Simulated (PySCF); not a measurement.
# NH3: NMR shieldings

What do calculations give for the NMR shieldings of NH3 (`N`)?

Computed with PySCF 2.14.0 and routines of our own; the level stands in each step. Atoms count from 0.

## 1. The starting structure

4 atoms, charge 0, multiplicity 1; geometry from: GFN2-xTB.

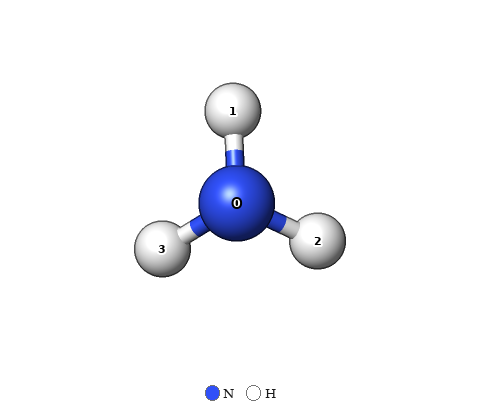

The starting geometry (nitrogen blue, hydrogen white).

## 2. NMR shieldings: PBE0/pcSseg-1, spin–orbit

What the job is given:

```
{"job": {"xc": "PBE0", "basis": {"default": "pcSseg-1"}, "rel": "so", "kind": "hnmr"}, "charge": 0, "multiplicity": 1}
N      0.005567     0.002694     0.269341
H      0.924501    -0.196064    -0.106804
H     -0.630350    -0.700539    -0.086466
H     -0.289484     0.898682    -0.098925
```

Method: PBE0/pcSseg-1 GIAO NMR shielding, X2C with spin-orbit coupling, screened-nuclear two-electron part, Gaussian nuclei, gas phase.

Run with:

```sh
OMP_NUM_THREADS=1 python heavy_run.py task.json out
```

One launch serves the whole session: the jobs run in the order shown.

Output:

```text
spin-free SCF
coarse grid: 2928 points
cycle   1  E = -56.4779305197  dE = -8.168e-02  |g| = 3.743e-01  |ddm| = 1.418e+00
cycle   2  E = -56.4639732084  dE =  1.396e-02  |g| = 4.612e-01  |ddm| = 4.962e-01
cycle   3  E = -56.5080366327  dE = -4.406e-02  |g| = 1.787e-02  |ddm| = 2.730e-01
cycle   4  E = -56.5080944962  dE = -5.786e-05  |g| = 2.237e-03  |ddm| = 1.091e-02
cycle   5  E = -56.5080953874  dE = -8.912e-07  |g| = 1.542e-04  |ddm| = 1.327e-03
final grid: 27112 points
cycle   6  E = -56.5100268520  dE = -4.652e-06  |g| = 5.623e-03  |ddm| = 7.743e-03
cycle   7  E = -56.5100229976  dE =  3.854e-06  |g| = 7.189e-03  |ddm| = 7.065e-03
cycle   8  E = -56.5100332527  dE = -1.026e-05  |g| = 5.835e-05  |ddm| = 3.924e-03
cycle   9  E = -56.5100332535  dE = -8.979e-10  |g| = 1.475e-05  |ddm| = 5.208e-05
converged SCF energy = -56.5100332535
two-component SCF
cycle   1  E = -56.5100330128  dE = -5.651e+01  |FDS-SDF| = 2.069e-03
cycle   2  E = -56.5100338084  dE = -7.957e-07  |FDS-SDF| = 2.352e-04
cycle   3  E = -56.5100338391  dE = -3.068e-08  |FDS-SDF| = 3.552e-05
cycle   4  E = -56.5100338402  dE = -1.070e-09  |FDS-SDF| = 1.406e-05
converged, E = -56.5100338402

Field gradients (au) and densities at the nuclei (bohr^-3)
atom        Vxx        Vyy        Vzz        centre      nuclear mean
  0 N      0.5379     0.5383    -1.0761        185.709        185.709
  1 H     -0.1734    -0.2362     0.4096          0.377          0.377
  2 H     -0.1734    -0.2361     0.4095          0.377          0.377
  3 H     -0.1734    -0.2362     0.4096          0.377          0.377

Core orbital energies (eV)
atom   shell        mean    spread

Shielding tensors (ppm)
atom      isotropic    diamagn.    paramagn.     s11        s22        s33       span
  0 N       268.14      312.54      -44.40     228.32     288.03     288.05      59.74
  1 H        31.74       30.77        0.96      25.95      26.76      42.50      16.55
  2 H        31.73       30.77        0.96      25.95      26.76      42.50      16.55
  3 H        31.74       30.77        0.96      25.95      26.76      42.50      16.55
```

Run time: 1.8 s. Hardware: 1 thread of Intel Xeon Platinum 8259CL at 2.50GHz, shared host; peak memory 0.27 GiB.

Key values:

| quantity | value |
| --- | --- |
| energy from spin-orbit coupling | 0.0000 Eh |

## 3. NMR shieldings: PBE0/pcSseg-1, spin-free

What the job is given:

```
{"job": {"xc": "PBE0", "basis": {"default": "pcSseg-1"}, "rel": "sf", "kind": "hnmr"}, "charge": 0, "multiplicity": 1}
N      0.005567     0.002694     0.269341
H      0.924501    -0.196064    -0.106804
H     -0.630350    -0.700539    -0.086466
H     -0.289484     0.898682    -0.098925
```

With the program's defaults for keys left out, this is: PBE0/pcSseg-1 GIAO NMR shielding, spin-free X2C, Gaussian nuclei, gas phase.

Output:

```text
spin-free SCF
coarse grid: 2928 points
cycle   1  E = -56.4779305197  dE = -8.168e-02  |g| = 3.743e-01  |ddm| = 1.418e+00
cycle   2  E = -56.4639732084  dE =  1.396e-02  |g| = 4.612e-01  |ddm| = 4.962e-01
cycle   3  E = -56.5080366327  dE = -4.406e-02  |g| = 1.787e-02  |ddm| = 2.730e-01
cycle   4  E = -56.5080944962  dE = -5.786e-05  |g| = 2.237e-03  |ddm| = 1.091e-02
cycle   5  E = -56.5080953874  dE = -8.912e-07  |g| = 1.542e-04  |ddm| = 1.327e-03
final grid: 27112 points
cycle   6  E = -56.5100268520  dE = -4.652e-06  |g| = 5.623e-03  |ddm| = 7.743e-03
cycle   7  E = -56.5100229976  dE =  3.854e-06  |g| = 7.189e-03  |ddm| = 7.065e-03
cycle   8  E = -56.5100332527  dE = -1.026e-05  |g| = 5.835e-05  |ddm| = 3.924e-03
cycle   9  E = -56.5100332535  dE = -8.979e-10  |g| = 1.475e-05  |ddm| = 5.208e-05
converged SCF energy = -56.5100332535
check of the scalar solution
cycle   1  E = -56.5100332535  dE = -5.651e+01  |FDS-SDF| = 1.475e-05
cycle   2  E = -56.5100332536  dE = -5.008e-11  |FDS-SDF| = 7.768e-06
converged, E = -56.5100332536

Field gradients (au) and densities at the nuclei (bohr^-3)
atom        Vxx        Vyy        Vzz        centre      nuclear mean
  0 N      0.5379     0.5383    -1.0761        185.709        185.709
  1 H     -0.1734    -0.2362     0.4096          0.377          0.377
  2 H     -0.1734    -0.2361     0.4095          0.377          0.377
  3 H     -0.1734    -0.2362     0.4096          0.377          0.377

Core orbital energies (eV)
atom   shell        mean    spread

Shielding tensors (ppm)
atom      isotropic    diamagn.    paramagn.     s11        s22        s33       span
  0 N       267.39      312.13      -44.74     227.48     287.33     287.35      59.88
  1 H        31.71       30.78        0.94      25.92      26.71      42.51      16.59
  2 H        31.71       30.78        0.93      25.91      26.71      42.50      16.59
  3 H        31.71       30.78        0.93      25.92      26.71      42.50      16.59
```

Run time: 1.2 s. Hardware: 1 thread of Intel Xeon Platinum 8259CL at 2.50GHz, shared host; peak memory 0.27 GiB.

## 4. NMR shieldings: PBE0/pcSseg-1 in water, spin–orbit

What the job is given:

```
{"job": {"xc": "PBE0", "basis": {"default": "pcSseg-1"}, "rel": "so", "solvent": "water", "kind": "hnmr"}, "charge": 0, "multiplicity": 1}
N      0.005567     0.002694     0.269341
H      0.924501    -0.196064    -0.106804
H     -0.630350    -0.700539    -0.086466
H     -0.289484     0.898682    -0.098925
```

With the program's defaults for keys left out, this is: PBE0/pcSseg-1 GIAO NMR shielding, X2C with spin-orbit coupling, screened-nuclear two-electron part, Gaussian nuclei, IEF-PCM water.

Output:

```text
spin-free SCF
coarse grid: 2928 points
cycle   1  E = -56.4890427210  dE = -9.262e-02  |g| = 3.565e-01  |ddm| = 1.418e+00
cycle   2  E = -56.4777085080  dE =  1.133e-02  |g| = 4.325e-01  |ddm| = 4.526e-01
cycle   3  E = -56.5160248799  dE = -3.832e-02  |g| = 1.469e-02  |ddm| = 2.447e-01
cycle   4  E = -56.5160608617  dE = -3.598e-05  |g| = 1.571e-03  |ddm| = 6.983e-03
cycle   5  E = -56.5160615865  dE = -7.248e-07  |g| = 1.657e-04  |ddm| = 2.205e-03
final grid: 27112 points
cycle   6  E = -56.5179387079  dE = -4.746e-06  |g| = 5.710e-03  |ddm| = 7.670e-03
cycle   7  E = -56.5179352018  dE =  3.506e-06  |g| = 7.139e-03  |ddm| = 6.844e-03
cycle   8  E = -56.5179452312  dE = -1.003e-05  |g| = 5.247e-05  |ddm| = 3.783e-03
cycle   9  E = -56.5179452320  dE = -7.778e-10  |g| = 1.329e-05  |ddm| = 4.827e-05
converged SCF energy = -56.5179452320
two-component SCF
cycle   1  E = -56.5179449900  dE = -5.652e+01  |FDS-SDF| = 2.074e-03
cycle   2  E = -56.5179457803  dE = -7.903e-07  |FDS-SDF| = 2.325e-04
cycle   3  E = -56.5179458090  dE = -2.871e-08  |FDS-SDF| = 3.296e-05
converged, E = -56.5179458090

Field gradients (au) and densities at the nuclei (bohr^-3)
atom        Vxx        Vyy        Vzz        centre      nuclear mean
  0 N      0.5129     0.5132    -1.0261        185.650        185.650
  1 H     -0.1722    -0.2336     0.4057          0.371          0.371
  2 H     -0.1721    -0.2335     0.4056          0.371          0.371
  3 H     -0.1722    -0.2335     0.4057          0.371          0.371

Core orbital energies (eV)
atom   shell        mean    spread

Shielding tensors (ppm)
atom      isotropic    diamagn.    paramagn.     s11        s22        s33       span
  0 N       271.04      314.47      -43.43     231.13     290.98     290.99      59.86
  1 H        31.32       30.68        0.64      25.42      26.05      42.48      17.06
  2 H        31.31       30.68        0.63      25.42      26.05      42.48      17.06
  3 H        31.32       30.68        0.64      25.42      26.05      42.48      17.06
```

It took 1.9 s on 1 thread of Intel Xeon Platinum 8259CL at 2.50GHz, shared host; peak memory 0.28 GiB.

Key values:

| quantity | value |
| --- | --- |
| energy from spin-orbit coupling | 0.0000 Eh |

## 5. NMR shieldings: PBE0/pcSseg-1 in water, spin-free

What the job is given:

```
{"job": {"xc": "PBE0", "basis": {"default": "pcSseg-1"}, "rel": "sf", "solvent": "water", "kind": "hnmr"}, "charge": 0, "multiplicity": 1}
N      0.005567     0.002694     0.269341
H      0.924501    -0.196064    -0.106804
H     -0.630350    -0.700539    -0.086466
H     -0.289484     0.898682    -0.098925
```

Method: PBE0/pcSseg-1 GIAO NMR shielding, spin-free X2C, Gaussian nuclei, IEF-PCM water.

Output:

```text
spin-free SCF
coarse grid: 2928 points
cycle   1  E = -56.4890427210  dE = -9.262e-02  |g| = 3.565e-01  |ddm| = 1.418e+00
cycle   2  E = -56.4777085080  dE =  1.133e-02  |g| = 4.325e-01  |ddm| = 4.526e-01
cycle   3  E = -56.5160248799  dE = -3.832e-02  |g| = 1.469e-02  |ddm| = 2.447e-01
cycle   4  E = -56.5160608617  dE = -3.598e-05  |g| = 1.571e-03  |ddm| = 6.983e-03
cycle   5  E = -56.5160615865  dE = -7.248e-07  |g| = 1.657e-04  |ddm| = 2.205e-03
final grid: 27112 points
cycle   6  E = -56.5179387079  dE = -4.746e-06  |g| = 5.710e-03  |ddm| = 7.670e-03
cycle   7  E = -56.5179352018  dE =  3.506e-06  |g| = 7.139e-03  |ddm| = 6.844e-03
cycle   8  E = -56.5179452312  dE = -1.003e-05  |g| = 5.247e-05  |ddm| = 3.783e-03
cycle   9  E = -56.5179452320  dE = -7.778e-10  |g| = 1.329e-05  |ddm| = 4.827e-05
converged SCF energy = -56.5179452320
check of the scalar solution
cycle   1  E = -56.5179452320  dE = -5.652e+01  |FDS-SDF| = 1.329e-05
cycle   2  E = -56.5179452320  dE = -3.948e-11  |FDS-SDF| = 5.820e-06
converged, E = -56.5179452320

Field gradients (au) and densities at the nuclei (bohr^-3)
atom        Vxx        Vyy        Vzz        centre      nuclear mean
  0 N      0.5129     0.5132    -1.0261        185.650        185.650
  1 H     -0.1722    -0.2336     0.4057          0.371          0.371
  2 H     -0.1721    -0.2335     0.4056          0.371          0.371
  3 H     -0.1722    -0.2335     0.4057          0.371          0.371

Core orbital energies (eV)
atom   shell        mean    spread

Shielding tensors (ppm)
atom      isotropic    diamagn.    paramagn.     s11        s22        s33       span
  0 N       270.30      314.07      -43.76     230.32     290.29     290.30      59.98
  1 H        31.29       30.68        0.61      25.39      26.01      42.49      17.10
  2 H        31.29       30.68        0.61      25.39      26.00      42.48      17.09
  3 H        31.29       30.68        0.61      25.39      26.00      42.48      17.10
```

Wall time 1.1 s (1 thread of Intel Xeon Platinum 8259CL at 2.50GHz, shared host); peak memory 0.28 GiB.

## 6. NMR shieldings: PBE0/pcSseg-1 in dichloromethane, spin–orbit

What the job is given:

```
{"job": {"xc": "PBE0", "basis": {"default": "pcSseg-1"}, "rel": "so", "solvent": "dichloromethane", "kind": "hnmr"}, "charge": 0, "multiplicity": 1}
N      0.005567     0.002694     0.269341
H      0.924501    -0.196064    -0.106804
H     -0.630350    -0.700539    -0.086466
H     -0.289484     0.898682    -0.098925
```

Level: PBE0/pcSseg-1 GIAO NMR shielding, X2C with spin-orbit coupling, screened-nuclear two-electron part, Gaussian nuclei, IEF-PCM dichloromethane.

Output:

```text
spin-free SCF
coarse grid: 2928 points
cycle   1  E = -56.4874589196  dE = -9.106e-02  |g| = 3.587e-01  |ddm| = 1.418e+00
cycle   2  E = -56.4757972877  dE =  1.166e-02  |g| = 4.361e-01  |ddm| = 4.570e-01
cycle   3  E = -56.5147879961  dE = -3.899e-02  |g| = 1.500e-02  |ddm| = 2.479e-01
cycle   4  E = -56.5148258302  dE = -3.783e-05  |g| = 1.659e-03  |ddm| = 7.394e-03
cycle   5  E = -56.5148265090  dE = -6.789e-07  |g| = 1.388e-04  |ddm| = 1.911e-03
final grid: 27112 points
cycle   6  E = -56.5167121330  dE = -4.746e-06  |g| = 5.686e-03  |ddm| = 7.680e-03
cycle   7  E = -56.5167085994  dE =  3.534e-06  |g| = 7.129e-03  |ddm| = 6.853e-03
cycle   8  E = -56.5167186119  dE = -1.001e-05  |g| = 5.276e-05  |ddm| = 3.792e-03
cycle   9  E = -56.5167186127  dE = -7.769e-10  |g| = 1.334e-05  |ddm| = 4.782e-05
converged SCF energy = -56.5167186127
two-component SCF
cycle   1  E = -56.5167183709  dE = -5.652e+01  |FDS-SDF| = 2.073e-03
cycle   2  E = -56.5167191620  dE = -7.911e-07  |FDS-SDF| = 2.329e-04
cycle   3  E = -56.5167191910  dE = -2.900e-08  |FDS-SDF| = 3.331e-05
converged, E = -56.5167191910

Field gradients (au) and densities at the nuclei (bohr^-3)
atom        Vxx        Vyy        Vzz        centre      nuclear mean
  0 N      0.5170     0.5173    -1.0343        185.659        185.659
  1 H     -0.1724    -0.2340     0.4063          0.372          0.372
  2 H     -0.1723    -0.2339     0.4062          0.372          0.372
  3 H     -0.1724    -0.2339     0.4063          0.372          0.372

Core orbital energies (eV)
atom   shell        mean    spread

Shielding tensors (ppm)
atom      isotropic    diamagn.    paramagn.     s11        s22        s33       span
  0 N       270.63      314.17      -43.54     230.72     290.58     290.59      59.87
  1 H        31.38       30.69        0.69      25.50      26.16      42.49      16.99
  2 H        31.38       30.69        0.69      25.50      26.16      42.48      16.98
  3 H        31.38       30.69        0.69      25.50      26.16      42.48      16.98
```

Run time: 2.1 s. Hardware: 1 thread of Intel Xeon Platinum 8259CL at 2.50GHz, shared host; peak memory 0.28 GiB.

From this job:

| quantity | value |
| --- | --- |
| energy from spin-orbit coupling | 0.0000 Eh |

## 7. NMR shieldings: PBE0/pcSseg-1 in dichloromethane, spin-free

What the job is given:

```
{"job": {"xc": "PBE0", "basis": {"default": "pcSseg-1"}, "rel": "sf", "solvent": "dichloromethane", "kind": "hnmr"}, "charge": 0, "multiplicity": 1}
N      0.005567     0.002694     0.269341
H      0.924501    -0.196064    -0.106804
H     -0.630350    -0.700539    -0.086466
H     -0.289484     0.898682    -0.098925
```

Level: PBE0/pcSseg-1 GIAO NMR shielding, spin-free X2C, Gaussian nuclei, IEF-PCM dichloromethane.

Output:

```text
spin-free SCF
coarse grid: 2928 points
cycle   1  E = -56.4874589196  dE = -9.106e-02  |g| = 3.587e-01  |ddm| = 1.418e+00
cycle   2  E = -56.4757972877  dE =  1.166e-02  |g| = 4.361e-01  |ddm| = 4.570e-01
cycle   3  E = -56.5147879961  dE = -3.899e-02  |g| = 1.500e-02  |ddm| = 2.479e-01
cycle   4  E = -56.5148258302  dE = -3.783e-05  |g| = 1.659e-03  |ddm| = 7.394e-03
cycle   5  E = -56.5148265090  dE = -6.789e-07  |g| = 1.388e-04  |ddm| = 1.911e-03
final grid: 27112 points
cycle   6  E = -56.5167121330  dE = -4.746e-06  |g| = 5.686e-03  |ddm| = 7.680e-03
cycle   7  E = -56.5167085994  dE =  3.534e-06  |g| = 7.129e-03  |ddm| = 6.853e-03
cycle   8  E = -56.5167186119  dE = -1.001e-05  |g| = 5.276e-05  |ddm| = 3.792e-03
cycle   9  E = -56.5167186127  dE = -7.769e-10  |g| = 1.334e-05  |ddm| = 4.782e-05
converged SCF energy = -56.5167186127
check of the scalar solution
cycle   1  E = -56.5167186127  dE = -5.652e+01  |FDS-SDF| = 1.334e-05
cycle   2  E = -56.5167186127  dE = -4.009e-11  |FDS-SDF| = 6.030e-06
converged, E = -56.5167186127

Field gradients (au) and densities at the nuclei (bohr^-3)
atom        Vxx        Vyy        Vzz        centre      nuclear mean
  0 N      0.5170     0.5173    -1.0343        185.659        185.659
  1 H     -0.1724    -0.2340     0.4063          0.372          0.372
  2 H     -0.1723    -0.2339     0.4062          0.372          0.372
  3 H     -0.1724    -0.2339     0.4063          0.372          0.372

Core orbital energies (eV)
atom   shell        mean    spread

Shielding tensors (ppm)
atom      isotropic    diamagn.    paramagn.     s11        s22        s33       span
  0 N       269.90      313.77      -43.87     229.91     289.89     289.90      59.99
  1 H        31.36       30.70        0.66      25.47      26.12      42.49      17.02
  2 H        31.36       30.70        0.66      25.47      26.11      42.49      17.02
  3 H        31.36       30.70        0.66      25.47      26.11      42.49      17.02
```

Run time: 1.5 s. Hardware: 1 thread of Intel Xeon Platinum 8259CL at 2.50GHz, shared host; peak memory 0.28 GiB.

## 8. Shieldings side by side

| run | N0 | H2 | H1 | H3 | time |
| --- | --- | --- | --- | --- | --- |
| step 2, PBE0/pcSseg-1, spin–orbit | 268.1 | 31.7 | 31.7 | 31.7 | 1.8 s |
| step 3, PBE0/pcSseg-1, spin-free | 267.4 | 31.7 | 31.7 | 31.7 | 1.2 s |
| step 4, PBE0/pcSseg-1 in water, spin–orbit | 271.0 | 31.3 | 31.3 | 31.3 | 1.9 s |
| step 5, PBE0/pcSseg-1 in water, spin-free | 270.3 | 31.3 | 31.3 | 31.3 | 1.1 s |
| step 6, PBE0/pcSseg-1 in dichloromethane, spin–orbit | 270.6 | 31.4 | 31.4 | 31.4 | 2.1 s |
| step 7, PBE0/pcSseg-1 in dichloromethane, spin-free | 269.9 | 31.4 | 31.4 | 31.4 | 1.5 s |

## 9. Results

| quantity | value |
| --- | --- |
| energy from spin-orbit coupling (step 2, PBE0/pcSseg-1, spin–orbit) | 0.0000 Eh |
| shieldings (step 2, PBE0/pcSseg-1, spin–orbit) | N0 268.1, H1 31.7, H2 31.7, H3 31.7 ppm |
| shieldings (step 3, PBE0/pcSseg-1, spin-free) | N0 267.4, H1 31.7, H2 31.7, H3 31.7 ppm |
| energy from spin-orbit coupling (step 4, PBE0/pcSseg-1 in water, spin–orbit) | 0.0000 Eh |
| shieldings (step 4, PBE0/pcSseg-1 in water, spin–orbit) | N0 271.0, H1 31.3, H2 31.3, H3 31.3 ppm |
| shieldings (step 5, PBE0/pcSseg-1 in water, spin-free) | N0 270.3, H1 31.3, H2 31.3, H3 31.3 ppm |
| energy from spin-orbit coupling (step 6, PBE0/pcSseg-1 in dichloromethane, spin–orbit) | 0.0000 Eh |
| shieldings (step 6, PBE0/pcSseg-1 in dichloromethane, spin–orbit) | N0 270.6, H1 31.4, H2 31.4, H3 31.4 ppm |
| shieldings (step 7, PBE0/pcSseg-1 in dichloromethane, spin-free) | N0 269.9, H1 31.4, H2 31.4, H3 31.4 ppm |

What this shows: In step 2, N0 has the widest tensor, 60 ppm. N0 moves most between the runs, by 4 ppm; the labels say what changes from run to run.
